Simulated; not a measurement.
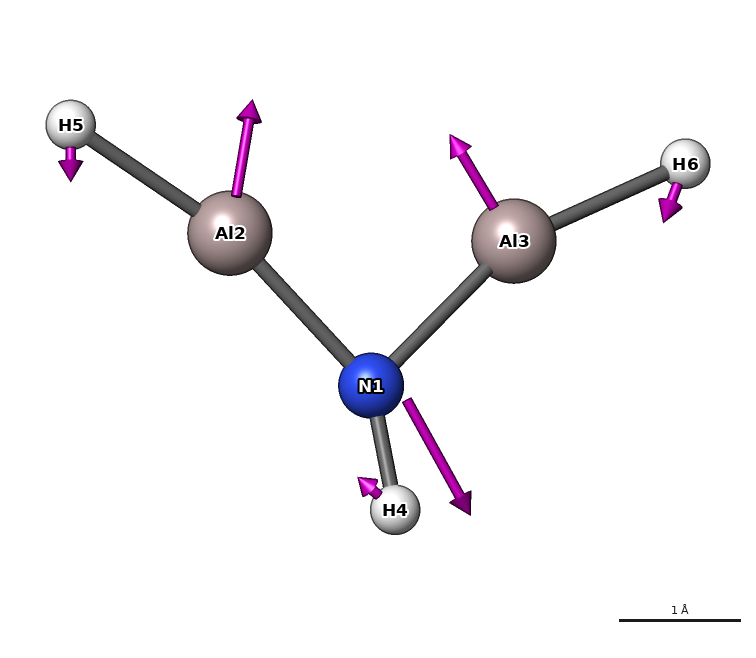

Arrows show the forces on the atoms, 0.3 Å of arrow for 1 eV/Å; forces under a tenth of the largest aren't drawn. Level of theory: PBE-D4/def2-TZVPP.

On which atom is the force largest, and how large is it?

On N1: 3.67 eV/Å.

Which bond do the forces act along most?

N1–Al2, now 1.747 Å: the forces push its atoms apart, so a first step downhill lengthens it.

List the force components in the frame of the picture (x right, y up, z towards the viewer), in eV/Å.

```tsv
atom	Fx	Fy	Fz
N1	1.77	−3.21	−0.27
Al2	0.46	2.69	−0.69
Al3	−1.23	2.06	0.22
H4	−0.60	0.52	0.24
H5	0.00	−0.97	0.16
H6	−0.40	−1.09	0.34
```

Time and hardware: the PBE-D4/def2-TZVPP run behind this (6 atoms in its input) needed 1.6 s of wall time on 4 threads (processor not recorded). The program was a development build.
